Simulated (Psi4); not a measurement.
**CH2BrI (SMILES BrCI) at PBE0/def2-SVP (core potential)**

What is the vertical singlet–triplet gap of CH2BrI at PBE0/def2-SVP (core potential)? 

The calculation is run with Psi4 1.11.

1 further run of the same task is left out (set aside as unsound or not needed).

## Step 1: The molecule

The species is CH2BrI (5 atoms), meant as a singlet with charge 0. SMILES: `BrCI`. Geometry: relaxed at PBE0-D4/def2-TZVP.

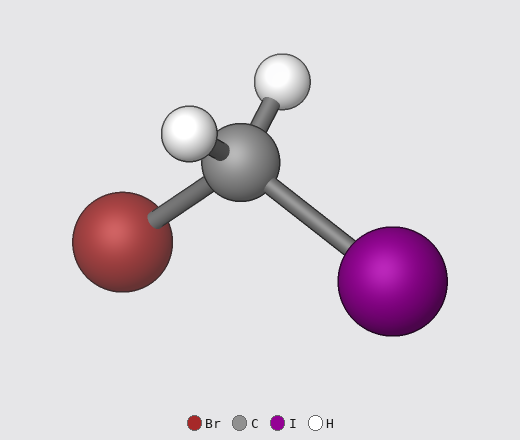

Viewed from a chosen angle; bromine red, carbon grey, iodine purple, hydrogen white.

## Step 2: Energy and gradient at PBE0/def2-SVP (core potential)

Input file input.dat:

```
memory 1600 mb

molecule molecule1 {
  Br    -1.807600    -0.091200     0.355300
  C      0.027600     0.081600    -0.181200
  I      1.424400    -0.779400     1.170600
  H      0.257900     1.138200    -0.252900
  H      0.147500    -0.422800    -1.133000
  symmetry c1
}

set {
  puream true
  e_convergence 1e-09
  d_convergence 1e-08
  scf_type pk
  dft_radial_points 99
  dft_spherical_points 590
}

e_tot, wfn = gradient("pbe0/def2-SVP", return_wfn=True)
oeprop(wfn, "MULLIKEN_CHARGES", "MAYER_INDICES", "DIPOLE", title="PBE0")
```

Started as:

```console
psi4 input.dat output.dat -n 1
```

output.dat, shortened:

```text
[...]
    !!!  WARNING: ECP capability is in beta. Please check occupations closely.  !!!
[...]
  Running in c1 symmetry.
[...]
  Nuclear repulsion =  262.313269039870079
[...]
  Multiplicity = 1
[...]
  Nalpha       = 34
  Nbeta        = 34
[...]
    Number of basis functions: 82
[...]
   @RKS iter   1: -2910.10315742856073   -4.05886e+00   1.66130e-02 ADIIS/DIIS
[...]
   @RKS iter  11: -2910.47949225411276   -6.36646e-12   5.42294e-09 DIIS
[...]
    Orbital Energies [Eh]
    ---------------------
    Doubly Occupied:
       1A   -483.201369     2A    -62.635372     3A    -56.425457
       4A    -56.421666     5A    -56.421529     6A    -10.336650
       7A     -8.781631     8A     -6.906924     9A     -6.597076
      10A     -6.583354    11A     -6.582857    12A     -4.925456
      13A     -4.909297    14A     -4.908856    15A     -2.682457
      16A     -2.678635    17A     -2.678233    18A     -2.667222
      19A     -2.667219    20A     -1.952193    21A     -1.947088
      22A     -1.946698    23A     -1.932857    24A     -1.932857
      25A     -0.854749    26A     -0.747899    27A     -0.654805
      28A     -0.496385    29A     -0.441642    30A     -0.410739
      31A     -0.305094    32A     -0.304953    33A     -0.278487
      34A     -0.276330
[...]
  @RKS Final Energy: -2910.47949225411276
   => Energetics <=
    Nuclear Repulsion Energy =            262.3132690398700788
    One-Electron Energy =               -4675.5479890690403408
    Two-Electron Energy =                1592.9974917647291477
    DFT Exchange-Correlation Energy =     -90.2422639896713150
    Empirical Dispersion Energy =           0.0000000000000000
    VV10 Nonlocal Energy =                  0.0000000000000000
    Total Energy =                      -2910.4794922541127562
[...]
  -Total Gradient:
     Atom            X                  Y                   Z
    ------   -----------------  -----------------  -----------------
       1        0.000943898015    -0.000294632688     0.000395758824
       2        0.005940275054     0.002551800732    -0.005174392021
       3       -0.004140289976     0.002048366481    -0.003118051346
       4       -0.001716162323    -0.007065057843     0.001195063035
       5       -0.001019196622     0.002755243425     0.006708148374
[...]
 Multipole Moments:
 ------------------------------------------------------------------------------------
     Multipole            Electronic (a.u.)      Nuclear  (a.u.)        Total (a.u.)
 ------------------------------------------------------------------------------------
 L = 1.  Multiply by 2.5417464519 to convert [e a0] to [Debye]
 Dipole X            :         74.1010038          -73.8919150            0.2090889
 Dipole Y            :        -20.2307780           20.4521528            0.2213749
 Dipole Z            :         26.5885449          -27.0074139           -0.4188690
 Magnitude           :                                                    0.5178574
[...]
  Mulliken Charges: (a.u.)
   Center  Symbol    Alpha    Beta     Spin     Total
       1    BR    17.53495 17.53495  0.00000 -0.06991
       2     C     3.13049  3.13049  0.00000 -0.26099
       3     I    12.48288 12.48288  0.00000  0.03425
       4     H     0.42584  0.42584  0.00000  0.14832
       5     H     0.42583  0.42583  0.00000  0.14833
   Total alpha = 34.00000, Total beta = 34.00000, Total charge = -0.00000
  Mayer Bond Indices:
[...]
```

It took 15 s on 1 thread of Intel Xeon Platinum 8488C (Sapphire Rapids), shared host; peak memory 0.81 GiB.

## Step 3: The triplet: a single-point energy at UPBE0/def2-SVP (core potential)

Input file job.dat:

```
memory 1600 MB

molecule {
  0 3
  Br    -1.807600    -0.091200     0.355300
  C      0.027600     0.081600    -0.181200
  I      1.424400    -0.779400     1.170600
  H      0.257900     1.138200    -0.252900
  H      0.147500    -0.422800    -1.133000
  units angstrom
  symmetry c1
}

set {
  basis def2-SVP
  reference uks
  puream true
  e_convergence 1e-09
  d_convergence 1e-08
  scf_type pk
  dft_radial_points 99
  dft_spherical_points 590
  maxiter 200
}

energy_value = energy('pbe0')
```

Started as:

```console
psi4 -n 1 job.dat job.out
```

job.out, shortened:

```text
[...]
  Running in c1 symmetry.
[...]
  Nuclear repulsion =  262.313269039870079
[...]
  Multiplicity = 3
[...]
  Nalpha       = 35
  Nbeta        = 33
[...]
    Number of basis functions: 82
[...]
   @UKS iter   1: -2909.77011151734496   -3.72581e+00   1.68590e-02 DIIS/ADIIS
[...]
   @UKS iter  29: -2910.32272940002167    5.41149e-11   5.36257e-09 DIIS
[...]
   @S^2 Observed:                2.004457962E+00
[...]
    Orbital Energies [Eh]
    ---------------------
    Alpha Occupied:
       1A   -483.176595     2A    -62.610348     3A    -56.400153
       4A    -56.396878     5A    -56.396762     6A    -10.274223
       7A     -8.756610     8A     -6.950961     9A     -6.570895
      10A     -6.558930    11A     -6.558572    12A     -4.970375
      13A     -4.956861    14A     -4.948372    15A     -2.656504
      16A     -2.653063    17A     -2.652842    18A     -2.643203
      19A     -2.643200    20A     -1.997494    21A     -1.994807
      22A     -1.987816    23A     -1.976975    24A     -1.976669
      25A     -0.841566    26A     -0.769958    27A     -0.659787
      28A     -0.483149    29A     -0.435456    30A     -0.410826
      31A     -0.354548    32A     -0.316750    33A     -0.285146
      34A     -0.283947    35A     -0.131560
[...]
  @UKS Final Energy: -2910.32272940002167
   => Energetics <=
    Nuclear Repulsion Energy =            262.3132690398700788
    One-Electron Energy =               -4675.5883702488081326
    Two-Electron Energy =                1593.2171569902579904
    DFT Exchange-Correlation Energy =     -90.2647851813410398
    Empirical Dispersion Energy =           0.0000000000000000
    VV10 Nonlocal Energy =                  0.0000000000000000
    Total Energy =                      -2910.3227294000216716
[...]
 Multipole Moments:
 ------------------------------------------------------------------------------------
     Multipole            Electronic (a.u.)      Nuclear  (a.u.)        Total (a.u.)
 ------------------------------------------------------------------------------------
 L = 1.  Multiply by 2.5417464519 to convert [e a0] to [Debye]
 Dipole X            :         74.6282203          -73.8919150            0.7363053
 Dipole Y            :        -20.4076735           20.4521528            0.0444793
 Dipole Z            :         26.8362066          -27.0074139           -0.1712073
 Magnitude           :                                                    0.7572555
[...]
```

Run time: 25 s. Hardware: 1 thread of Intel Xeon Platinum 8488C (Sapphire Rapids), shared host; peak memory 0.81 GiB.

## Step 4: Results

Level: PBE0/def2-SVP (core potential).

| quantity | value |
| --- | --- |
| singlet: total energy | -2910.47949 Eh |
| singlet: dipole moment | 1.32 D |
| singlet: HOMO energy | -7.52 eV |
| singlet: LUMO energy | -1.38 eV |
| singlet: HOMO–LUMO gap | 6.14 eV |
| singlet: largest force on an atom | 0.426 eV/Å |
| triplet: total energy | -2910.32273 Eh |
| triplet: dipole moment | 1.92 D |
| triplet: HOMO energy (highest over α and β) | -3.58 eV |
| triplet: ⟨S²⟩ | 2.004 |
| vertical energy of the triplet above the singlet | 4.266 eV |

In words: At this shape the triplet lies 4.27 eV (98 kcal/mol) above the singlet. The largest force (singlet) is 0.43 eV/Å: the shape isn't a stationary point for this species at this level.
